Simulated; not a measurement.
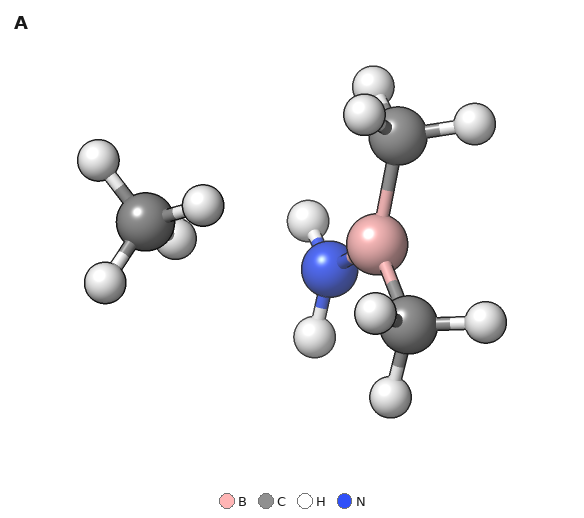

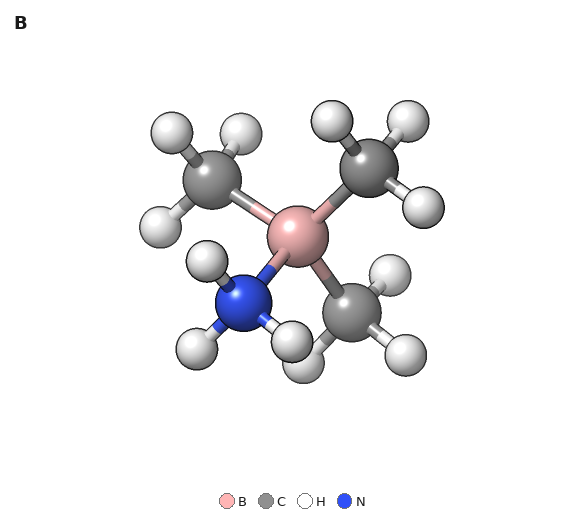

2 stationary structures of one formula. Geometries: PBE0-D4/def2-TZVP. Electronic energies: CCSD(T)/CBS (MP2 limit from def2-TZVPP and def2-QZVPP plus CCSD(T) − MP2), without zero-point energy. No frequency run is at hand to confirm each as a minimum. Each is one conformer, not always the lowest.

**Which is lowest in energy, and by how much?**

A is lowest; B lies 0.670 eV above it (a minimum).
